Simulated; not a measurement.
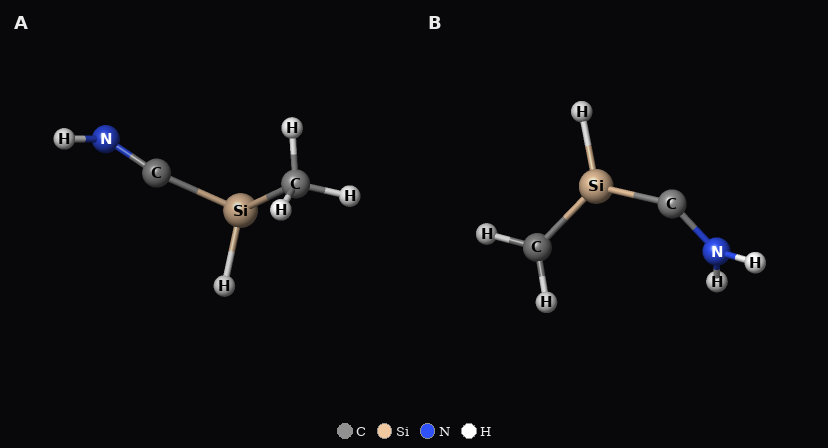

2 stationary structures of one formula. Geometries: PBE0-D4/def2-TZVP. Electronic energies: RHF-CCSD(T) (frozen core)/def2-TZVPP, without zero-point energy. No frequency run is at hand to confirm each as a minimum. Each is one conformer, not always the lowest.

Rank them by energy, lowest first.

A is lowest; B lies 153.0 kJ/mol above it.

Give E(B) − E(A) in kJ/mol at these levels too: ωB97M-V/def2-TZVPP; PBE0-D4/def2-TZVPP; r2SCAN-D4/def2-TZVPP; PBE-D4/def2-TZVPP; RHF-CCSD(T) (frozen core)/def2-TZVPP; B3LYP-D4/def2-TZVPP.

```json
{"level": "ωB97M-V/def2-TZVPP", "E(B) − E(A) (kJ/mol)": "+141.5"}
{"level": "PBE0-D4/def2-TZVPP", "E(B) − E(A) (kJ/mol)": "+150.6"}
{"level": "r2SCAN-D4/def2-TZVPP", "E(B) − E(A) (kJ/mol)": "+160.0"}
{"level": "PBE-D4/def2-TZVPP", "E(B) − E(A) (kJ/mol)": "+158.5"}
{"level": "RHF-CCSD(T) (frozen core)/def2-TZVPP", "E(B) − E(A) (kJ/mol)": "+153.0"}
{"level": "B3LYP-D4/def2-TZVPP", "E(B) − E(A) (kJ/mol)": "+150.5"}
```

Time and hardware: 12 timed runs behind this (inputs of 9 atoms) took 1.9 to 72 s of wall time each (median 3.3 s), on 2 threads of Arm Neoverse V2. The hosts were shared with other jobs. The program was a development build.
